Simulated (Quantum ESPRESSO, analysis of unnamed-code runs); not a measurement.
## V_Si (Si site 2) in SiC (P6_3mc): configuration coordinates (0/−1) (Quantum ESPRESSO)

How strongly does a change of charge (0/−1) at V_Si (Si site 2) couple to the lattice of SiC (P6_3mc)? Model: a cell of 96 host atoms with 1 Si taken out.

Calculated with Quantum ESPRESSO 7.5; Quantum ESPRESSO plane-wave DFT, PBE, GBRV 1.5 PBE potentials; two charge states of a defect supercell and the line between their minima.

## 1. Set-up

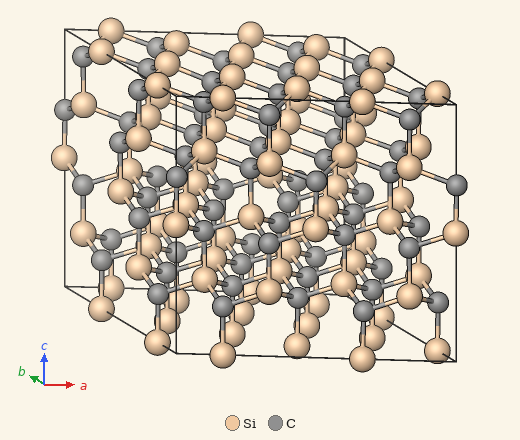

Start, viewed slightly off an axis; silicon light orange, carbon grey. Some periodic images of atoms are drawn too.

The cell holds 95 atoms: 47 Si and 48 C. Its edges and angles: a = 10.714 Å, b = 10.714 Å, c = 10.126 Å, α = 90.0°, β = 90.0°, γ = 120.0°. It derives from SiC. Nearest the centre at fractional (0.667, 0.500, 0.750): C94 at 1.89 Å, C87 at 1.89 Å, C65 at 1.91 Å, C89 at 1.91 Å, Si79 at 3.06 Å, Si83 at 3.07 Å, Si57 at 3.09 Å, Si50 at 3.09 Å.

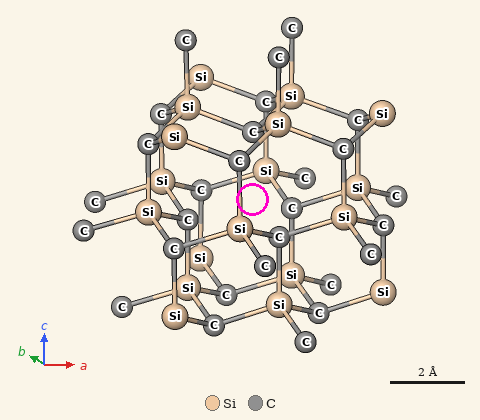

The atoms within 5 Å of the centre. A ring marks the centre wherever it is empty.

The host's cell was relaxed beforehand at this level; the supercell's shortest repeat is 10.1 Å, and it is sampled at the zone centre.

## 2. Relaxation at charge 0

Each charge is relaxed from slightly displaced atoms, without symmetry and at a held total moment; a net charge is offset by a uniform background.

Input file pw.in:

```
&CONTROL
  calculation = 'relax'
  prefix = 'pwscf'
  outdir = './tmp'
  pseudo_dir = './pseudo'
  tprnfor = .true.
  disk_io = 'low'
  nstep = 90
  forc_conv_thr = 0.00047
  etot_conv_thr = 0.0001
/
&SYSTEM
  ibrav = 0
  nat = 95
  ntyp = 2
  ecutwfc = 45
  ecutrho = 360
  nbnd = 199
  occupations = 'smearing'
  smearing = 'fd'
  degauss = 0.00073499
  nspin = 2
  starting_magnetization(1) = 0.125
  starting_magnetization(2) = 0.125
  tot_magnetization = 2
  nosym = .true.
/
&ELECTRONS
  conv_thr = 1d-07
  electron_maxstep = 100
  mixing_beta = 0.3
/
&IONS
  ion_dynamics = 'bfgs'
/
ATOMIC_SPECIES
Si    28.0850 si_pbe_v1.uspp.F.UPF
C     12.0110 c_pbe_v1.2.uspp.F.UPF
CELL_PARAMETERS angstrom
   9.2789680292    5.3572145587    0.0000000000
  -9.2789680292    5.3572145587    0.0000000000
   0.0000000000    0.0000000000   10.1255594707
ATOMIC_POSITIONS angstrom
Si     0.0000184523    0.0044811831    5.0571647986
Si    -1.5598535494    2.6717872175    5.0464021681
Si     1.5473968259    2.6987105080    5.0538937686
[... 5 atom lines left out ...]
Si     0.0023512821    3.5686723993    7.5553720477
[... 2 atom lines left out ...]
Si     1.5343621132    2.6945207587   10.1119195941
[... 4 atom lines left out ...]
C     -1.5561167278    2.7086135275    6.9707302941
C      1.5285053383    2.6797250228    6.9679467422
[... 5 atom lines left out ...]
C     -0.0119196197    3.5811799148    9.4673079601
Si    -4.6464315626    2.6771479754    5.0801320910
[... 5 atom lines left out ...]
Si    -6.1863408249    3.5815020789    7.5880254001
[... 2 atom lines left out ...]
Si    -4.6700139488    2.6740401262   10.1105337002
[... 5 atom lines left out ...]
C     -4.6523533618    2.6931882799    6.9621875871
[... 5 atom lines left out ...]
C     -6.1643530633    3.5704892899    9.4930855127
[... 3 atom lines left out ...]
Si     3.0906780292    5.3717033829    5.0614767353
[... 4 atom lines left out ...]
Si     3.1140984415    3.5496659990    7.5899956156
[... 1 atom line left out ...]
Si     4.6391323716    6.2511552705    7.5818387713
[... 1 atom line left out ...]
Si     3.0763654309    5.3389730173   10.1440655921
[... 5 atom lines left out ...]
C      3.1074860498    5.3551039327    6.9674246561
[... 1 atom line left out ...]
C      1.5396603913    4.4870700692    4.4157370817
[... 2 atom lines left out ...]
C      3.0676592848    3.5837296994    9.4819690706
[... 1 atom line left out ...]
C      4.6078343236    6.2539731281    9.4978600452
Si    -0.0036870461    5.3577925801    5.0483691323
Si    -1.5691970879    8.0333220152    5.0467012360
Si     1.5218424520    8.0434070541    5.0603558870
[... 3 atom lines left out ...]
Si    -1.5161172413    6.2291918071    7.6064419790
Si    -0.0013423037    8.9284804762    7.5713754860
Si    -0.0069029072    5.3683625176   10.1227954387
Si    -1.5452788563    8.0314610878   10.1413511605
Si     1.5461725833    8.0028156029   10.1136515260
[... 3 atom lines left out ...]
C      0.0007199886    5.3564126318    6.9598724024
C     -1.5344135871    8.0441103474    6.9625319689
C      1.5308516465    8.0434884695    6.9490326923
[... 1 atom line left out ...]
C     -0.0001103901    7.1230830705    4.4602655522
C      3.1148954294    7.1359989974    4.4460117950
C     -1.5408145150    6.2108802509    9.5009502271
C      1.5455745255    6.2513319031    9.4810411330
C     -0.0040401899    8.9260170407    9.5150156701
K_POINTS gamma
```

Launch:

```console
$ OMP_NUM_THREADS=1 mpirun -n 4 pw.x -in pw.in > pw.out
```

What it wrote:

```text
[shortened: banners, details of potentials and solvers, and blank lines are left out]
     gamma-point specific algorithms are used
     one sub-group per band group will be used
     scalapack distributed-memory algorithm (size of sub-group:  2*  2 procs)
     bravais-lattice index     =            0
     lattice parameter (alat)  =      20.2473  a.u.
     unit-cell volume          =    6793.3555 (a.u.)^3
     number of atoms/cell      =           95
     number of atomic types    =            2
     number of electrons       =       380.00 (up: 191.00, down: 189.00)
     number of Kohn-Sham states=          199
     kinetic-energy cutoff     =      45.0000  Ry
     charge density cutoff     =     360.0000  Ry
     scf convergence threshold =      1.0E-07
     mixing beta               =       0.3000
     number of iterations used =            8  plain     mixing
     energy convergence thresh.=      1.0E-04
     force convergence thresh. =      4.7E-04
     Exchange-correlation= SLA  PW   PBE  PBE
                           (   1   4   3   4   0   0   0)
     nstep                     =           90
     crystal axes: (cart. coord. in units of alat)
               a(1) = (   0.866025   0.500000   0.000000 )
               a(2) = (  -0.866025   0.500000   0.000000 )
               a(3) = (   0.000000   0.000000   0.945040 )
     PseudoPot. # 1 for Si read from file:
     si_pbe_v1.uspp.F.UPF
     Pseudo is Ultrasoft + core correction, Zval =  4.0
[...]
PseudoPot. # 2 for C  read from file:
     c_pbe_v1.2.uspp.F.UPF
     Pseudo is Ultrasoft + core correction, Zval =  4.0
     atomic species   valence    mass     pseudopotential
     Si                4.00    28.08500     Si( 1.00)
     C                 4.00    12.01100     C ( 1.00)
     Starting magnetic structure
     atomic species   magnetization
     Si              0.125
     C               0.125
     No symmetry found
     site n.     atom                  positions (alat units)
         1        Si     tau(   1) = (   0.0000017   0.0004182   0.4719957  )
         2        Si     tau(   2) = (  -0.1455844   0.2493635   0.4709912  )
         3        Si     tau(   3) = (   0.1444218   0.2518763   0.4716904  )
         4        Si     tau(   4) = (  -0.2895438   0.1673524   0.2366620  )
[...]
number of k points=     1  Fermi-Dirac smearing, width (Ry)=  0.0007
                       cart. coord. in units 2pi/alat
        k(    1) = (   0.0000000   0.0000000   0.0000000), wk =   1.0000000
     Dense  grid:   391780 G-vectors     FFT dimensions: ( 125, 125, 120)
     Smooth grid:   138611 G-vectors     FFT dimensions: (  90,  90,  81)
     Generating pointlists ...
     new r_m :   0.0706 (alat units)  1.4291 (a.u.) for type    1
     new r_m :   0.0706 (alat units)  1.4291 (a.u.) for type    2
     starting charge     379.9665, renormalised to     380.0000
     Self-consistent Calculation
     iteration #  1     ecut=    45.00 Ry     beta= 0.30
     total energy              =   -1001.75811718 Ry
     estimated scf accuracy    <      19.74259718 Ry
     total magnetization       =     2.00 Bohr mag/cell
     absolute magnetization    =     3.64 Bohr mag/cell
     iteration #  2     ecut=    45.00 Ry     beta= 0.30
     total energy              =   -1002.39909523 Ry
     estimated scf accuracy    <       3.14774453 Ry
     total magnetization       =     2.00 Bohr mag/cell
[...]
c_bands:  1 eigenvalues not converged
[...]
[... 131 further cycles ...]
     iteration #  8     ecut=    45.00 Ry     beta= 0.30
     total energy              =   -1003.43620619 Ry
     estimated scf accuracy    <          1.2E-09 Ry
     total magnetization       =     2.00 Bohr mag/cell
     absolute magnetization    =     3.27 Bohr mag/cell
     iteration #  9     ecut=    45.00 Ry     beta= 0.30
     Magnetic moment per site  (integrated on atomic sphere of radius R)
     atom   1 (R=0.071)  charge=  0.8438  magn= -0.0001
     atom   2 (R=0.071)  charge=  0.8446  magn=  0.0004
     atom   3 (R=0.071)  charge=  0.8430  magn=  0.0001
     atom   4 (R=0.071)  charge=  0.8432  magn= -0.0001
[...]
End of self-consistent calculation
 ------ SPIN UP ------------
          k = 0.0000 0.0000 0.0000 ( 17331 PWs)   bands (ev):
    -6.2145  -5.0713  -5.0376  -4.8763  -4.8688  -4.8672  -4.8342  -4.8241
    -4.6221  -3.7821  -3.7715  -3.7676  -3.7362  -3.7271  -3.7254  -3.7133
    -3.7035  -3.6999  -3.6969  -3.6464  -3.2640  -2.8465  -2.8360  -2.8066
    -2.6817  -2.3383  -2.3340  -2.1826  -2.0926  -2.0648  -2.0503  -1.8065
[...]
------ SPIN DOWN ----------
          k = 0.0000 0.0000 0.0000 ( 17331 PWs)   bands (ev):
    -6.1980  -5.0460  -5.0265  -4.8698  -4.8667  -4.8553  -4.8235  -4.7867
    -4.5651  -3.7705  -3.7681  -3.7507  -3.7268  -3.7259  -3.7136  -3.7023
    -3.6991  -3.6824  -3.6422  -3.5538  -3.2178  -2.8317  -2.8111  -2.7610
    -2.6475  -2.3308  -2.3286  -2.1178  -2.0732  -2.0221  -2.0169  -1.7913
[...]
the spin up/dw Fermi energies are     9.7250    9.5723 ev
!    total energy              =   -1003.43620620 Ry
     estimated scf accuracy    <          6.5E-10 Ry
     smearing contrib. (-TS)   =      -0.00000000 Ry
     internal energy E=F+TS    =   -1003.43620620 Ry
     The total energy is F=E-TS. E is the sum of the following terms:
     one-electron contribution =     238.69914194 Ry
     hartree contribution      =     119.28102834 Ry
     xc contribution           =    -384.08617112 Ry
     ewald contribution        =    -977.33020536 Ry
     total magnetization       =     2.00 Bohr mag/cell
     absolute magnetization    =     3.27 Bohr mag/cell
     convergence has been achieved in   9 iterations
     Forces acting on atoms (cartesian axes, Ry/au):
     atom    1 type  1   force =     0.00049448    0.00014184    0.00009095
     atom    2 type  1   force =    -0.00075024    0.00008531    0.00000039
     atom    3 type  1   force =     0.00003194    0.00011603    0.00013289
     atom    4 type  1   force =    -0.00017487   -0.00026047   -0.00039986
[...]
Total force =     0.004128     Total SCF correction =     0.000012
     Energy error            =      4.6E-05 Ry
     Gradient error          =      7.5E-04 Ry/Bohr
     number of scf cycles    =  11
     number of bfgs steps    =  10
     energy             old  =   -1003.4361599907 Ry
     energy             new  =   -1003.4362061951 Ry
     CASE: energy            _new < energy            _old
     new trust radius        =       0.0025142604 bohr
     new conv_thr            =       0.0000000010 Ry
ATOMIC_POSITIONS (angstrom)
Si              -0.0028067435       -0.0006916615        5.0632879955
Si              -1.5440327421        2.6789461371        5.0653196806
Si               1.5448497651        2.6768931462        5.0628280968
Si              -3.0969679360        1.7841131018        2.5301242530
[...]
Generating pointlists ...
     Self-consistent Calculation
     iteration #  1     ecut=    45.00 Ry     beta= 0.30
     total energy              =   -1003.43622648 Ry
     estimated scf accuracy    <       0.00001361 Ry
     total magnetization       =     2.00 Bohr mag/cell
     absolute magnetization    =     3.27 Bohr mag/cell
     iteration #  2     ecut=    45.00 Ry     beta= 0.30
     total energy              =   -1003.43622702 Ry
     estimated scf accuracy    <       0.00000327 Ry
     total magnetization       =     2.00 Bohr mag/cell
[...]
iteration #  7     ecut=    45.00 Ry     beta= 0.30
     total energy              =   -1003.43622756 Ry
     estimated scf accuracy    <          2.5E-09 Ry
     total magnetization       =     2.00 Bohr mag/cell
     absolute magnetization    =     3.27 Bohr mag/cell
     iteration #  8     ecut=    45.00 Ry     beta= 0.30
     Magnetic moment per site  (integrated on atomic sphere of radius R)
     atom   1 (R=0.071)  charge=  0.8436  magn= -0.0001
     atom   2 (R=0.071)  charge=  0.8446  magn=  0.0004
     atom   3 (R=0.071)  charge=  0.8431  magn=  0.0001
     atom   4 (R=0.071)  charge=  0.8433  magn= -0.0001
[...]
End of self-consistent calculation
 ------ SPIN UP ------------
          k = 0.0000 0.0000 0.0000 ( 17331 PWs)   bands (ev):
    -6.2146  -5.0711  -5.0378  -4.8763  -4.8693  -4.8674  -4.8345  -4.8243
    -4.6218  -3.7820  -3.7719  -3.7676  -3.7365  -3.7272  -3.7259  -3.7137
    -3.7035  -3.7002  -3.6973  -3.6462  -3.2637  -2.8465  -2.8359  -2.8069
    -2.6821  -2.3384  -2.3341  -2.1832  -2.0929  -2.0648  -2.0498  -1.8069
[...]
------ SPIN DOWN ----------
          k = 0.0000 0.0000 0.0000 ( 17331 PWs)   bands (ev):
    -6.1981  -5.0459  -5.0267  -4.8698  -4.8672  -4.8555  -4.8237  -4.7869
    -4.5648  -3.7708  -3.7681  -3.7507  -3.7269  -3.7263  -3.7139  -3.7024
    -3.6994  -3.6828  -3.6424  -3.5536  -3.2175  -2.8316  -2.8112  -2.7614
    -2.6479  -2.3309  -2.3287  -2.1183  -2.0733  -2.0220  -2.0167  -1.7911
[...]
the spin up/dw Fermi energies are     9.7252    9.5724 ev
!    total energy              =   -1003.43622756 Ry
     estimated scf accuracy    <          6.2E-10 Ry
     smearing contrib. (-TS)   =      -0.00000000 Ry
     internal energy E=F+TS    =   -1003.43622756 Ry
     The total energy is F=E-TS. E is the sum of the following terms:
     one-electron contribution =     238.66613543 Ry
     hartree contribution      =     119.29736832 Ry
     xc contribution           =    -384.08817472 Ry
     ewald contribution        =    -977.31155660 Ry
     total magnetization       =     2.00 Bohr mag/cell
     absolute magnetization    =     3.27 Bohr mag/cell
     convergence has been achieved in   8 iterations
     Forces acting on atoms (cartesian axes, Ry/au):
     atom    1 type  1   force =     0.00020116    0.00003709    0.00012469
     atom    2 type  1   force =    -0.00038587    0.00004526   -0.00001792
     atom    3 type  1   force =     0.00002431    0.00027155    0.00008822
     atom    4 type  1   force =    -0.00012552   -0.00017663   -0.00030510
[...]
Total force =     0.002773     Total SCF correction =     0.000020
     Energy error            =      2.1E-05 Ry
     Gradient error          =      4.7E-04 Ry/Bohr
     bfgs converged in  12 scf cycles and  11 bfgs steps
     (criteria: energy <  1.0E-04 Ry, force <  4.7E-04 Ry/Bohr)
     End of BFGS Geometry Optimization
     Final energy             =   -1003.4362275593 Ry
Begin final coordinates
ATOMIC_POSITIONS (angstrom)
Si              -0.0028067435       -0.0006916615        5.0632879955
Si              -1.5440327421        2.6789461371        5.0653196806
Si               1.5448497651        2.6768931462        5.0628280968
Si              -3.0969679360        1.7841131018        2.5301242530
[...]
End final coordinates
   JOB DONE.
```

It took 29 min on 4 MPI ranks of Arm Neoverse V2, shared host; peak memory 2.8 GiB; 1.9 h of CPU time.

Relaxation path:

| step | energy less that of the first step (eV) |
| --- | --- |
| 0 | 0.0000 |
| 1 | -0.9993 |
| 2 | -1.2414 |
| 3 | -1.3375 |
| 4 | -1.4106 |
| 5 | -1.4373 |
| 6 | -1.4510 |
| 7 | -1.4570 |
| 8 | -1.4600 |
| 9 | -1.4612 |
| 10 | -1.4619 |
| 11 | -1.4622 |

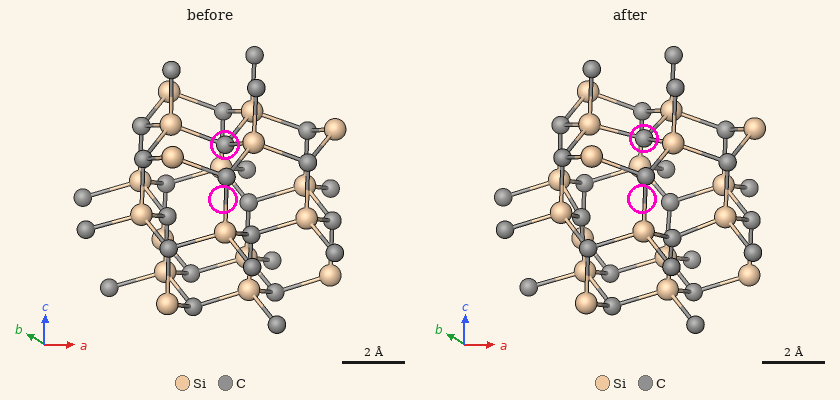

Before and after: the atoms that start within 5 Å of the centre. C94, which moves most, is ringed if it is among them. A ring with no atom in it marks the empty centre.

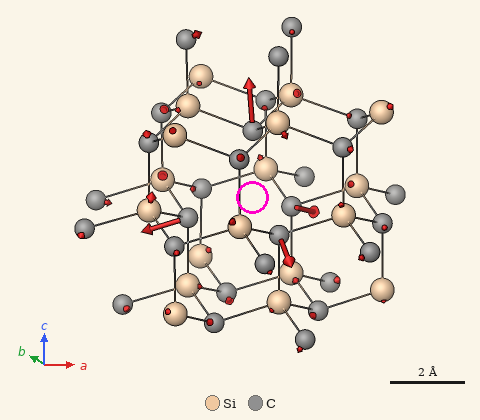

Displacements in the relaxation near the centre, exaggerated; the longest in the cell stands for 0.20 Å. A ring marks the centre wherever it is empty.

The atoms that moved most (Å):

| atom | dx | dy | dz | length |
| --- | --- | --- | --- | --- |
| C94 | -0.012 | -0.009 | 0.203 | 0.203 |
| C65 | 0.130 | -0.099 | -0.080 | 0.182 |
| C89 | 0.000 | 0.170 | -0.063 | 0.181 |
| C87 | -0.149 | -0.084 | -0.059 | 0.181 |
| Si9 | 0.016 | -0.008 | 0.052 | 0.055 |
| Si79 | -0.032 | 0.043 | 0.001 | 0.054 |
| C84 | 0.018 | 0.042 | 0.012 | 0.048 |
| Si7 | 0.025 | 0.022 | 0.033 | 0.047 |

Levels next to the filling edge at the end (bands from 1, the run's own zero):

| spin | band | energy (eV) | filled by count |
| --- | --- | --- | --- |
| up | 187 | 8.829 | yes |
| up | 188 | 8.932 | yes |
| up | 189 | 9.015 | yes |
| up | 190 | 9.285 | yes |
| up | 191 | 9.372 | yes |
| up | 192 | 9.977 | no |
| up | 193 | 11.379 | no |
| up | 194 | 11.440 | no |
| up | 195 | 11.450 | no |
| up | 196 | 11.642 | no |
| down | 185 | 8.537 | yes |
| down | 186 | 8.583 | yes |
| down | 187 | 8.987 | yes |
| down | 188 | 9.047 | yes |
| down | 189 | 9.053 | yes |
| down | 190 | 9.872 | no |
| down | 191 | 10.486 | no |
| down | 192 | 10.563 | no |
| down | 193 | 11.399 | no |
| down | 194 | 11.457 | no |

First to last step the energy falls by 1.462 eV; the largest move, 0.20 Å, is that of C94.

(Continued in part 2 of 2.)

[Logs are printed without paths, hosts, clocks, repeated set-up lines and the standing remarks that a program may print on its own settings, such as how far it seeks lower states.]

[Hosts, paths, dates, database ids (printed as entryN), source tags and the programs' standing remarks are cut or masked in the printed files.]
